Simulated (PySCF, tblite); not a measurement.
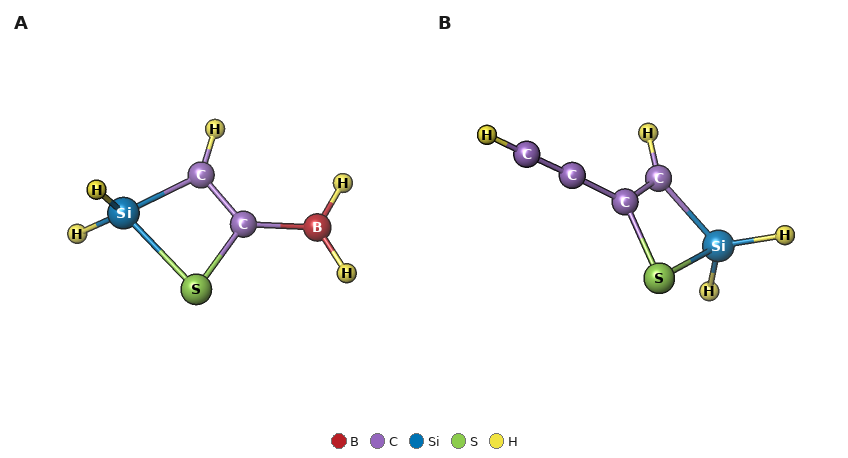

Two related species, optimised with GFN2-xTB; properties computed with PySCF 2.14.0. Both: charge 0, singlet.

**What are A and B?**

A is C2H5BSSi (BC1=C[SiH2]S1), B is C4H4SSi (C#CC1=C[SiH2]S1).

Compare them. With PBE0/pcSseg-1: dipole moment (D), HOMO–LUMO gap (eV), HOMO energy (Kohn–Sham orbital) (eV), shielding of Si (ppm), Hirshfeld charge of Si (e), IAO charge of Si (e). With GFN2-xTB: mean Si–C length (Å), mean Si–H length (Å), mean Si–S length (Å).

```tsv
quantity	A	B
dipole moment (D)	2.64	1.90
HOMO–LUMO gap (eV)	3.82	4.87
HOMO energy (Kohn–Sham orbital) (eV)	−6.47	−6.43
shielding of Si (ppm)	382.6	385.9
Hirshfeld charge of Si (e)	0.35	0.35
IAO charge of Si (e)	0.72	0.73
mean Si–C length (Å)	1.875	1.867
mean Si–H length (Å)	1.454	1.454
mean Si–S length (Å)	2.199	2.217
```

Each is one conformer, and GFN2-xTB frequency runs at these geometries show minima.

The geometry is semi-empirical. Around B, Si such bond lengths and angles can be off by a tenth of an ångström or more and by several degrees, and values that hang on the shape move with them.

Wall time of the runs with 10 atoms in the input: PBE0/pcSseg-1 NMR shielding in PySCF (2 runs), 21 to 33 s each. They ran on one thread of Arm Neoverse N1. Each time covers all that its run computed. The hosts were shared, so the times are rough.
